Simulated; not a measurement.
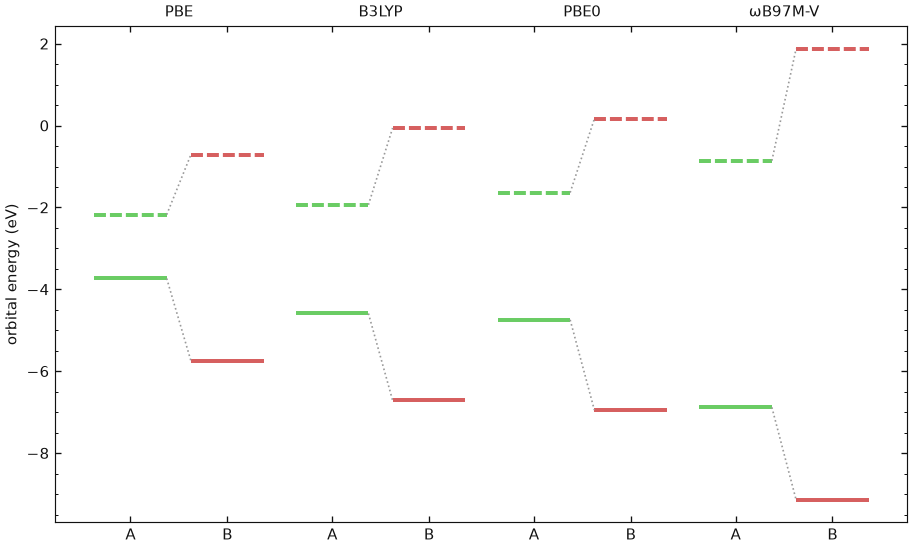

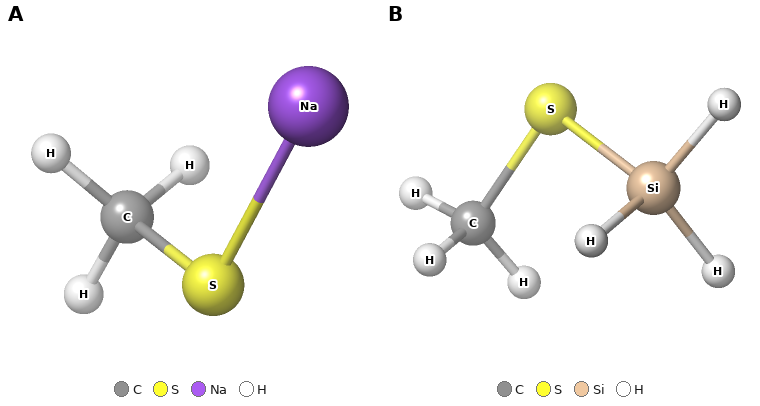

One change: A, CH₃NaS (SMILES C[S][Na]), becomes B, CH₆SSi (SMILES CS[SiH3]). Na on S is replaced by SiH₃. HOMO (solid) and LUMO (dashed) computed in def2-TZVPP at PBE0-D4/def2-TZVP geometries, both minima by their frequencies, gas phase. Empty levels above zero depend strongly on the basis.

What does the change do to HOMO and LUMO?

PBE: the HOMO falls by 2.01 eV, the LUMO rises by 1.47 eV, and the separation goes from 1.56 to 5.04 eV. B3LYP: the HOMO falls by 2.13 eV, the LUMO rises by 1.88 eV, and the separation goes from 2.65 to 6.66 eV. PBE0: the HOMO falls by 2.20 eV, the LUMO rises by 1.80 eV, and the separation goes from 3.11 to 7.11 eV. ωB97M-V: the HOMO falls by 2.26 eV, the LUMO rises by 2.73 eV, and the separation goes from 6.02 to 11.01 eV.

Do the functionals agree on the effect?

They agree on the direction for both levels; the HOMO shift lies between −2.26 and −2.01 eV and the LUMO shift between 1.47 and 2.73 eV, while the separations themselves differ by up to 6.0 eV between functionals.
